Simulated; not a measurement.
# CaRu3F: what a guessed cell relaxes into

The task: take a trial cell of CaRu3F to zero force and stress.

Computed with an electronic-structure code (DFT PBE, scalar-relativistic, plane waves, PAW, unless a step's input says otherwise).

2 further runs of the same task are left out: 1 that didn't finish, 1 set aside as unsound or not needed.

### Step 1. The structure to begin with

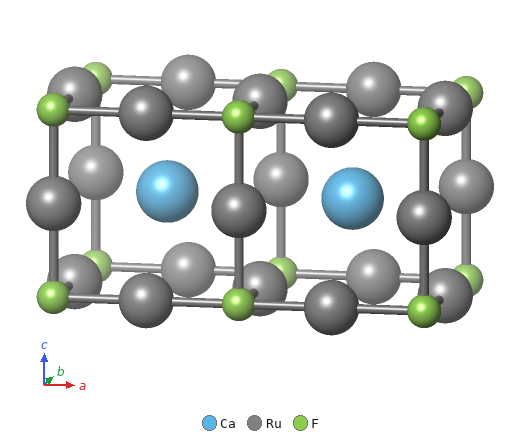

The starting structure, seen slightly off an axis (calcium blue, ruthenium grey, fluorine green). 2×1×1 cells are drawn. Atoms on the faces are drawn again on the opposite ones.

Structure file:

```cif
data_structure
_symmetry_space_group_name_H-M 'P 1'
_symmetry_Int_Tables_number 1
_cell_length_a 4.1194
_cell_length_b 4.1194
_cell_length_c 4.1194
_cell_angle_alpha 90.000
_cell_angle_beta 90.000
_cell_angle_gamma 90.000
_cell_volume 69.90
loop_
_atom_site_label
_atom_site_type_symbol
_atom_site_fract_x
_atom_site_fract_y
_atom_site_fract_z
_atom_site_occupancy
Ca1 Ca 0.50000 0.50000 0.50000 1
Ru1 Ru 0.50000 0.00000 0.00000 1
Ru2 Ru 0.00000 0.50000 0.00000 1
Ru3 Ru 0.00000 0.00000 0.50000 1
F1 F 0.00000 0.00000 0.00000 1
```

The cell is invented: species swapped into a database cell of CsPbF3 (Pm-3m, No. 221), with Ca on the Cs sites, F on the Pb sites and Ru on the F sites. The dimensions are guesses.

### Step 2. A first look at the guess

input.yaml

```yaml
crystal:
  lattice:
    - [4.11939441, 0.0, 0.0]
    - [0.0, 4.11939441, 0.0]
    - [0.0, 0.0, 4.11939441]
  atoms:
    - { symbol: Ca, position: [0.5, 0.5, 0.5] }
    - { symbol: Ru, position: [0.5, 0.0, 0.0], spin: 1.0 }
    - { symbol: Ru, position: [0.0, 0.5, 0.0], spin: 1.0 }
    - { symbol: Ru, position: [0.0, 0.0, 0.5], spin: 1.0 }
    - { symbol: F, position: [0.0, 0.0, 0.0] }
basis:
  ecutwfc: 420
kpoints:
  mp_grid: { grid: [4, 4, 4] }
hamiltonian:
  xc: pbe
scf:
  occupations: { method: gaussian, width: 0.1 }
  lower_state_search: "off"
output:
  forces: true
  stress: true
  eigenvalues: true
  populations: true
magnetization:
  spin_polarized: true
```

The run is started by

```
$ dft run input.yaml --threads 1 --pin off --max-ram 2048MiB --backend cpu --events-out ev --progress --plain --runs-dir out
```

What it wrote (excerpt; [...] marks lines left out):

```text
Warning: RAYON_NUM_THREADS=1 ignored (pool sized by the plan → 1); use --threads N
[...]
Pseudopotentials: kind: paw
Pseudopotential: Ca, paw, valence charge 10, recommended cutoff 420 eV (normal), Ca.paw
Pseudopotential: Ru, paw, valence charge 16, recommended cutoff 420 eV (normal), Ru.paw
Pseudopotential: F, paw, valence charge 7, recommended cutoff 420 eV (normal), F.paw
Functional definition: PBE
[...]
Crystal: 5 atoms, lattice volume = 69.904 Å³
Basis set: ecut = 420 eV, 1357 PW (Γ), exchange–correlation on 60×60×60 points (8 copies of the dense FFT grid, shifted against one another)
Bands: 41, of which v1, the nominal top of the filled ones, is band 33 counted from 1 (32 counted from 0)
Symmetry: 48 space group operations
Space group: Pm-3m (ITA 221), of the structure as read, at distance tolerance 4.1e-5 Å
Magnetic group: BNS 221.92 (UNI 1594), of the structure as read, at distance tolerance 4.1e-5 Å
k-points: 10 of 64
[...]
Starting moments: Σ|m| = 3 μB on 3 of 5 sites
[...]
SCF iter   1: F=—  HF=-20286.729684 eV  |F-HF|=—  |Δ(HF+E_count)|=         —  Δρ=2.38e-1 (↑2.38e-1 ↓2.12e-1)  dr2=2.74e2  dr2_m=1.01e0  M=0.547 μB ∫|m|=0.985 μB  β_m=0.30  ethr=3.10e-3  ⟨swp⟩=9.0  Hψ=3998  notcnv=0
[...]
spin=Collinear: Kerker preconditioning applied to the charge; magnetization (m = ρ↑ − ρ↓) channel mixes plain (no charge-response kernel on spin).
[...]
spin-set hold released at iteration 6 (site moments contracting): the magnetisation degrees of freedom join the quasi-Newton model from the next iteration; the mixer history was flushed
[...]
WARN: the starting moments were not kept: the SCF closed with an absolute magnetisation of 1.6e-5 μB, where they sum to 3 μB in size (3 sites). That is at most 0.1 of that sum. Measured as dr2_m measures the in/out step, that magnetisation stands 5.1e-11 eV from none, at or under the [...]
SCF converged after 17 iterations
Magnetization: -0.0000 μB (32.5000 up, 32.5000 down)
Absolute magnetization: 0.0000 μB (∫|ρ↑−ρ↓|, with the PAW one-centre terms)
Spin contamination: 0.0000 ħ² per cell (⟨S²⟩ above its minimum at these occupations)
Per-site moments (μB) at R_I (Å): [(3.220368942765721e-7, 1.201551335198345), (-3.6583797847590173e-6, 0.8496250970625001), (-3.658379784473493e-6, 0.8496250970625001), (-3.6583797847773466e-6, 0.8496250970625001), (-4.246728769805698e-7, 0.8496250970625001)]
Free energy (F): -20253.839575 eV
[...]
E sigma→0 (E₀):  -20253.821236 eV
Entropy (-TS):   -0.036677 eV (-7.335 meV/atom)
Fermi energy:    17.812631 eV
[...]
--- Forces (eV/Å), atoms counted from 1 ---
  atom   1  Ca     0.00000000     0.00000000     0.00000000
  atom   2  Ru     0.00000000    -0.00000000     0.00000000
  atom   3  Ru     0.00000000     0.00000000    -0.00000000
  atom   4  Ru     0.00000000     0.00000000     0.00000000
  atom   5  F     -0.00000000     0.00000000    -0.00000000
[...]
--- Stress (GPa, compression-positive) ---
       22.098774       0.000000       0.000000
       -0.000000      22.098774       0.000000
        0.000000       0.000000      22.098774
  P = ⅓ Tr σ = 22.0988 GPa (220.988 kbar)
--- Band table (eV; the first three rows and the last of 20) ---
[...]
--- Löwdin populations: 5 sites ---
  site symbol       q [e]    m [muB]
     0     Ca      8.5537     0.0000
     1     Ru     16.1931    -0.0000
     2     Ru     16.1931    -0.0000
     3     Ru     16.1931    -0.0000
     4      F      7.2388    -0.0000
  spilling = 0.009666 (of n_electrons = 65.000000)
```

Run time: 9.8 s. Hardware: 1 thread of Intel Xeon Platinum 8259CL at 2.50GHz (Skylake/Cascade Lake), shared host; peak memory 0.41 GiB.

Site by site:

```
atom  Löwdin electrons
 Ca1              8.55
 Ru2             16.19
 Ru3             16.19
 Ru4             16.19
  F5              7.24
```

The Löwdin counts miss 0.63 of the 65 electrons, which the atomic orbitals do not span, so they are no charges.

From the probe: pressure 22.1 GPa, largest force 0.00 eV/Å, gap on this mesh none (metal). A guess like this is first relaxed loosely on the coarse mesh.

### Step 3. A loose first relaxation

Edit input.yaml of step 2 so:

```diff
@@ -27 +27,6 @@
   spin_polarized: true
+relax:
+  adjacent_minimum: "off"
+  f_tol: 0.04
+  max_steps: 70
+  cell: { stress_tol: 0.4 }
```

The run is started by

```
$ dft run input.yaml --threads 1 --pin off --max-ram 2048MiB --backend cpu --events-out ev --progress --plain --runs-dir out
```

What it wrote (excerpt; [...] marks lines left out):

```text
Warning: RAYON_NUM_THREADS=1 ignored (pool sized by the plan → 1); use --threads N
[...]
[... 5 set-up lines as earlier in the session ...]
[...]
Crystal: 5 atoms, lattice volume = 69.904 Å³
Basis set: ecut = 420 eV, 1357 PW (Γ), exchange–correlation on 60×60×60 points (8 copies of the dense FFT grid, shifted against one another)
Bands: 41, of which v1, the nominal top of the filled ones, is band 33 counted from 1 (32 counted from 0)
[... 2 set-up lines as earlier in the session ...]
Magnetic group: BNS 221.92 (UNI 1594), of the structure as read, at distance tolerance 4.1e-5 Å
k-points: 10 of 64
[...]
Starting moments: Σ|m| = 3 μB on 3 of 5 sites
[...]
WARN: the starting moments were not kept: the SCF closed with an absolute magnetisation of 1.6e-5 μB, where they sum to 3 μB in size (3 sites). That is at most 0.1 of that sum. Measured as dr2_m measures the in/out step, that magnetisation stands 5.3e-11 eV from none, at or under the [...]
--- Relaxed structure (3 steps of the walk, 3 accepted, 1 SCFs on fresh bases) ---
  F+E_penalty+E_count = -20254.47116035 eV   max|allowed force component| = 2.693e-29 eV/Å   (the final SCF, on the basis selected at the relaxed cell)
  cell:  # Å, volume = 80.2325 Å³
    - [4.31303991925926, -8.987673073807101e-34, -2.5679065925163142e-33]
    - [-6.4197664812907865e-34, 4.31303991925926, 0.0]
    - [-5.135813185032629e-34, 0.0, 4.31303991925926]
  atoms:
    - { symbol: Ca, position: [0.49999999999999994, 0.49999999999999994, 0.49999999999999994] }
    - { symbol: Ru, position: [0.49999999999999994, 1.4960878247247557e-34, 8.72717897755956e-34] }
    - { symbol: Ru, position: [-3.1168496348427055e-33, 0.49999999999999994, -6.233699269685376e-34] }
    - { symbol: Ru, position: [3.6155455764175367e-33, 4.388524285858513e-33, 0.49999999999999994] }
    - { symbol: F, position: [-2.8675016640552752e-33, 1.6456966071969728e-33, -3.74021956181125e-34] }
--- Löwdin populations: 5 sites ---
  site symbol       q [e]    m [muB]
     0     Ca      8.5867     0.0093
     1     Ru     16.1740    -0.2217
     2     Ru     16.1740    -0.2217
     3     Ru     16.1740    -0.2217
     4      F      7.3082    -0.0464
  spilling = 0.008971 (of n_electrons = 65.000000)
```

Run time: 22 s. Hardware: 1 thread of Intel Xeon Platinum 8259CL at 2.50GHz (Skylake/Cascade Lake), shared host; peak memory 0.43 GiB.

Step by step:

| step | E - E(step 1) (eV/cell) | largest force component (eV/Å) | pressure (GPa) | volume (Å³) |
| --- | --- | --- | --- | --- |
| 1 | 0.0000 | 0.0000 | 22.10 | 69.90 |
| 2 | -0.6033 | 0.0000 | -0.79 | 80.66 |
| 3 | -0.6050 | 0.0000 | -0.17 | 80.23 |
| 4 | -0.6316 | 0.0000 | 0.39 | 80.23 |

Step 1 is the start. Step 4 repeats the geometry before it on a plane-wave basis chosen anew for that cell, so its energy need not be comparable with the rows above.

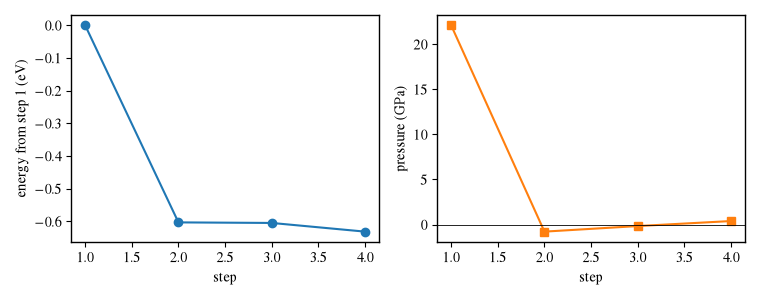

Energy and pressure along the relaxation.

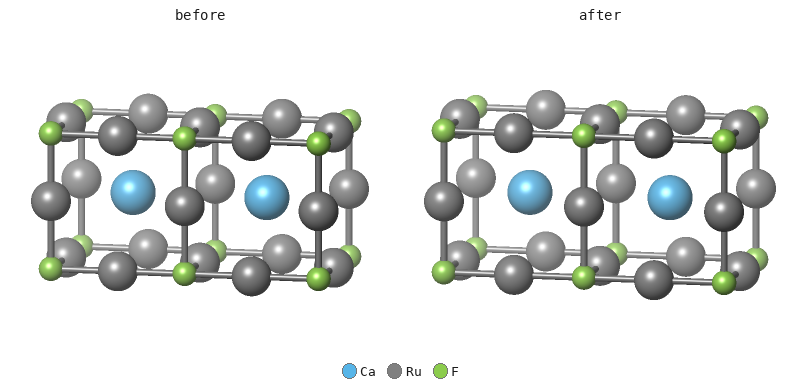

The structure before (left) and after (right) the relaxation, drawn at the same scale.

|  | before | after | change |
| --- | --- | --- | --- |
| a (Å) | 4.119 | 4.313 | +4.7 % |
| b (Å) | 4.119 | 4.313 | +4.7 % |
| c (Å) | 4.119 | 4.313 | +4.7 % |
| volume (Å³/atom) | 13.98 | 16.05 | +14.8 % |
| shortest distance (Å) | 2.060 | 2.157 | +4.7 % |
| space group (0.01 Å) | Pm-3m | Pm-3m | same |

Forces and stress were held to the start's 48 operations: a distortion of lower symmetry was not tested.

Per atom:

```
atom  moment in the atom's sphere (μB)  Löwdin electrons
 Ca1                              0.00              8.59
 Ru2                             -0.17             16.17
 Ru3                             -0.17             16.17
 Ru4                             -0.17             16.17
  F5                             -0.04              7.31
```

The Löwdin counts miss 0.58 of the 65 electrons, which the atomic orbitals do not span, so they are no charges.

### Step 4. Relaxation on the finer mesh

The end of the coarse run is made exact in the group found at a tolerance of 0.06 Å and reduced to its primitive cell.

input.yaml

```yaml
crystal:
  lattice:
    - [4.3130399193, 0.0, 0.0]
    - [0.0, 4.3130399193, 0.0]
    - [0.0, 0.0, 4.3130399193]
  atoms:
    - { symbol: Ca, position: [0.5, 0.5, 0.5] }
    - { symbol: Ru, position: [0.5, 0.0, 0.0], spin: -0.19 }
    - { symbol: Ru, position: [0.0, 0.5, 0.0], spin: -0.19 }
    - { symbol: Ru, position: [0.0, 0.0, 0.5], spin: -0.19 }
    - { symbol: F, position: [0.0, 0.0, 0.0] }
basis:
  ecutwfc: 420
kpoints:
  mp_grid: { grid: [10, 10, 10] }
hamiltonian:
  xc: pbe
scf:
  occupations: { method: gaussian, width: 0.1 }
output:
  forces: true
  stress: true
  eigenvalues: true
  populations: true
magnetization:
  spin_polarized: true
relax:
  adjacent_minimum: "off"
  f_tol: 0.01
  max_steps: 80
  cell: { stress_tol: 0.05 }
```

The run is started by

```
$ dft run input.yaml --threads 1 --pin off --max-ram 2048MiB --backend cpu --events-out ev --progress --plain --runs-dir out
```

What it wrote (excerpt; [...] marks lines left out):

```text
Warning: RAYON_NUM_THREADS=1 ignored (pool sized by the plan → 1); use --threads N
[...]
[... 5 set-up lines as earlier in the session ...]
[...]
Crystal: 5 atoms, lattice volume = 80.233 Å³
Basis set: ecut = 420 eV, 1551 PW (Γ), exchange–correlation on 60×60×60 points (8 copies of the dense FFT grid, shifted against one another)
Bands: 40, of which v1, the nominal top of the filled ones, is band 33 counted from 1 (32 counted from 0)
[... 1 set-up line as earlier in the session ...]
Space group: Pm-3m (ITA 221), of the structure as read, at distance tolerance 4.3e-5 Å
Magnetic group: BNS 221.92 (UNI 1594), of the structure as read, at distance tolerance 4.3e-5 Å
k-points: 56 of 1000
[...]
Starting moments: Σ|m| = 0.57 μB on 3 of 5 sites
[...]
WARN: the starting moments were not kept: the SCF closed with an absolute magnetisation of 1.0e-5 μB, where they sum to 0.57 μB in size (3 sites). That is at most 0.1 of that sum. Measured as dr2_m measures the in/out step, that magnetisation stands 1.9e-11 eV from none, at or under the [...]
  P = ⅓ Tr σ = -0.0383 GPa (-0.383 kbar)
--- Band table (eV; the first three rows and the last of 112) ---
[...]
--- Relaxed structure (2 steps of the walk, 2 accepted, 1 SCFs on fresh bases) ---
  F+E_penalty+E_count = -20254.48547365 eV   max|allowed force component| = 8.063e-30 eV/Å   (the final SCF, on the basis selected at the relaxed cell)
  cell:  # Å, volume = 80.4500 Å³
    - [4.316932623830488, -2.5679065925163143e-34, 0.0]
    - [-2.5679065925163143e-34, 4.316932623830488, 1.2438297557500897e-34]
    - [0.0, 1.2438297557500897e-34, 4.316932623830488]
  atoms:
    - { symbol: Ca, position: [0.5, 0.5, 0.5] }
    - { symbol: Ru, position: [0.5, 1.1535527414751693e-35, -7.44227575145271e-37] }
    - { symbol: Ru, position: [-2.269894104193075e-35, 0.5, -8.186503326597975e-36] }
    - { symbol: Ru, position: [-1.1535527414751692e-35, -1.4512437715332772e-35, 0.5] }
    - { symbol: F, position: [5.209593026016894e-36, -5.209593026016894e-36, -7.44227575145271e-37] }
--- Löwdin populations: 5 sites ---
  site symbol       q [e]    m [muB]
     0     Ca      8.5955    -0.0000
     1     Ru     16.1689     0.0000
     2     Ru     16.1689     0.0000
     3     Ru     16.1689     0.0000
     4      F      7.3113     0.0000
  spilling = 0.009021 (of n_electrons = 65.000000)
```

It took 69 s on 1 thread of Intel Xeon Platinum 8259CL at 2.50GHz (Skylake/Cascade Lake), shared host; peak memory 0.61 GiB.

Relaxation path:

| step | E - E(step 1) (eV/cell) | largest force component (eV/Å) | pressure (GPa) | volume (Å³) |
| --- | --- | --- | --- | --- |
| 1 | 0.0000 | 0.0000 | 0.27 | 80.23 |
| 2 | 0.0001 | 0.0000 | -0.04 | 80.45 |
| 3 | -0.0001 | 0.0000 | -0.04 | 80.45 |

Step 1 is the start. Step 3 repeats the geometry before it on a plane-wave basis chosen anew for that cell, so its energy need not be comparable with the rows above.

|  | before | after | change |
| --- | --- | --- | --- |
| a (Å) | 4.313 | 4.317 | +0.1 % |
| b (Å) | 4.313 | 4.317 | +0.1 % |
| c (Å) | 4.313 | 4.317 | +0.1 % |
| volume (Å³/atom) | 16.05 | 16.09 | +0.3 % |
| shortest distance (Å) | 2.157 | 2.158 | +0.1 % |
| space group (0.01 Å) | Pm-3m | Pm-3m | same |

Forces and stress were held to the start's 48 operations: a distortion of lower symmetry was not tested.

Per atom:

```
atom  Löwdin electrons
 Ca1              8.60
 Ru2             16.17
 Ru3             16.17
 Ru4             16.17
  F5              7.31
```

The Löwdin counts miss 0.59 of the 65 electrons, which the atomic orbitals do not span, so they are no charges.

### Step 5. Variant: mixing.algorithm broyden, mixing.beta 0.1

Edit input.yaml of step 4 so:

```diff
@@ -19,7 +19,7 @@
   occupations: { method: gaussian, width: 0.1 }
+  mixing: { algorithm: broyden, beta: 0.1 }
 output:
   forces: true
+  eigenvalues: true
   stress: true
-  eigenvalues: true
-  populations: true
 magnetization:
```

The run is started by

```
$ dft run input.yaml --threads 1 --pin off --max-ram 2048MiB --backend cpu --events-out ev --progress --plain --runs-dir out
```

What it wrote (excerpt; [...] marks lines left out):

```text
Warning: RAYON_NUM_THREADS=1 ignored (pool sized by the plan → 1); use --threads N
[...]
[... 5 set-up lines as earlier in the session ...]
[...]
Crystal: 5 atoms, lattice volume = 80.233 Å³
Basis set: ecut = 420 eV, 1551 PW (Γ), exchange–correlation on 60×60×60 points (8 copies of the dense FFT grid, shifted against one another)
Bands: 40, of which v1, the nominal top of the filled ones, is band 33 counted from 1 (32 counted from 0)
[... 2 set-up lines as earlier in the session ...]
Magnetic group: BNS 221.92 (UNI 1594), of the structure as read, at distance tolerance 4.3e-5 Å
k-points: 56 of 1000
[...]
Starting moments: Σ|m| = 0.57 μB on 3 of 5 sites
[...]
WARN: the starting moments were not kept: the SCF closed with an absolute magnetisation of 3.2e-5 μB, where they sum to 0.57 μB in size (3 sites). That is at most 0.1 of that sum. Measured as dr2_m measures the in/out step, that magnetisation stands 1.6e-10 eV from none, at or under the [...]
  atom   4  Ru    -0.00000000    -0.00000000     0.00000000
  atom   5  F     -0.00000000     0.00000000     0.00000000
[...]
--- Stress (GPa, compression-positive) ---
       -0.038283      -0.000000       0.000000
       -0.000000      -0.038283      -0.000000
        0.000000      -0.000000      -0.038283
  P = ⅓ Tr σ = -0.0383 GPa (-0.383 kbar)
--- Band table (eV; the first three rows and the last of 112) ---
[...]
--- Relaxed structure (2 steps of the walk, 2 accepted, 1 SCFs on fresh bases) ---
  F+E_penalty+E_count = -20254.48547368 eV   max|allowed force component| = 1.055e-29 eV/Å   (the final SCF, on the basis selected at the relaxed cell)
  cell:  # Å, volume = 80.4499 Å³
    - [4.316932272353808, 3.209883240645393e-35, -1.6049416203226965e-35]
    - [-3.209883240645393e-35, 4.316932272353808, 0.0]
    - [4.814824860968089e-35, 0.0, 4.316932272353808]
  atoms:
    - { symbol: Ca, position: [0.5, 0.5, 0.5] }
    - { symbol: Ru, position: [0.5, -1.6000892865623316e-35, -4.4653654508716244e-36] }
    - { symbol: Ru, position: [-1.190764120232433e-35, 0.5, -4.465365450871624e-36] }
    - { symbol: Ru, position: [-7.4422757514527096e-37, -1.2279754989896964e-35, 0.5] }
    - { symbol: F, position: [1.0419186052033788e-35, -1.4140323927760143e-35, -4.465365450871624e-36] }
```

Wall time 3.5 min (1 thread of Intel Xeon Platinum 8259CL at 2.50GHz (Skylake/Cascade Lake), shared host); peak memory 0.61 GiB.

```
    run     ending  energy change  pressure (GPa)  gap (eV)  force (eV/Å)  cycles     time
 step 4  converged              0             0.0      0.00          0.00       -     69 s
variant  converged   0.0 meV/atom             0.0      0.00          0.00       -  3.5 min
```

With the changed mixing the energy agrees within 0.5 meV/atom. Cost: 3.5 min against 69 s.

### Step 6. Outcome

```
                                                              quantity                                                                      value
                                symmetry at the end (tolerance 0.05 Å)                                                space group Pm-3m (No. 221)
                                                     conventional cell  a = 4.317 Å, b = 4.317 Å, c = 4.317 Å, α = 90.00°, β = 90.00°, γ = 90.00°
                                                                volume                                                              16.09 Å³/atom
energy over the elements (uncorrected; H, N, O, F and Cl as molecules)                                                              +0.81 eV/atom
                                                       gap on the mesh                                                               none (metal)
```

**Reading.** The space group Pm-3m (No. 221) is kept, and the volume per atom grows by 15.1 % from the first guess. The formation energy is positive, so the separate elements lie lower. No finished test with a distortion of lower symmetry is shown, so the end may be a saddle point. Other magnetic orders were not searched.
